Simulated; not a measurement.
# Layer-resolved density of states of Ba/Pb(100)

The density of states of Ba/Pb(100), projected onto the atoms of each layer (PBE, 5 × 5 k-points in the plane). Symbols along the top name the layers, the dashed line is the Fermi level. The brightest or darkest 1 % of values share one colour.

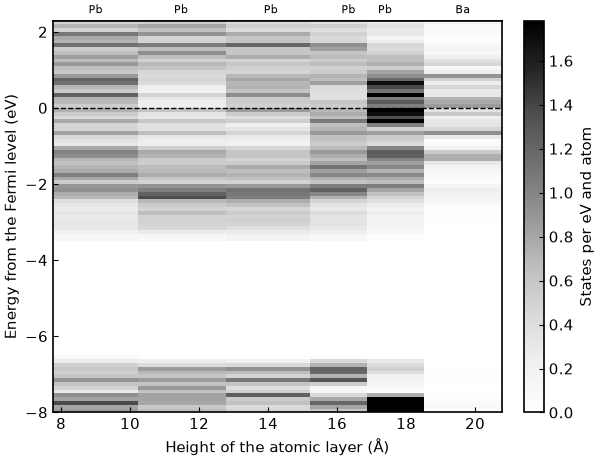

The filled Ba states in this window gather around −1.0 eV: 69 % of them lie within 0.75 eV of it. Within 1 eV of the Fermi level the Pb layer at 17.4 Å has the most states, 1.18 per eV and atom, and the Pb layer at 11.5 Å the fewest, 0.38. There is one Ba atom to 24.5 Å² of surface. Ba sits on the upper face alone, on top of metal atoms; whether it would rather sit elsewhere isn't told here. The lower face is bare. Only some of the empty bands were computed, so the map stops below the last of them and may lack states near its top. Spin–orbit coupling is left out.

Measured cost: 7.6 min on 4 threads of Arm Neoverse V1, shared host (relaxation of atoms and DOS, PBE, BaPb8, 18 atoms, k-mesh 5×5×1, cutoff 420 eV).
